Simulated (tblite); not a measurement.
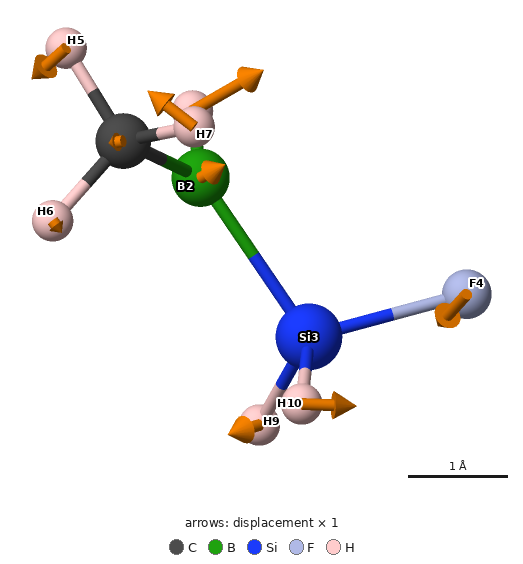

This is a relaxation of CH₆BFSi. The starting structure is drawn; orange arrows show the displacements, at their true length. The two geometries are superimposed by the best rigid fit.

The picture is a ball-and-stick view, seen from a free direction.

These are results of GFN2-xTB geometry optimisation, gas phase (tblite), not measurements. 

Q: What happened in the run?

A: After 72 geometry steps the energy has fallen by 0.270 eV. The atom that moves furthest after the best rigid fit is an H atom (1.04 Å). Largest moves by element: H 1.04 Å, F 0.73 Å, B 0.36 Å, C 0.18 Å, Si 0.04 Å. Among the contacts that change: F–Si 1.686 → 1.626 Å, C–H 1.116 → 1.090 Å, H–Si 1.475 → 1.468 Å, B–H 1.182 → 1.176 Å. Bond angles that change, for instance: B–Si–H 108.5° → 117.3°, F–Si–H 110.2° → 101.6°, F–Si–H 109.3° → 101.3°. Among other motions, groups turn about B–Si by about 55°, B–C by about 45°. Cost: 0.26 s on 1 thread of Arm Neoverse V1 (shared host).
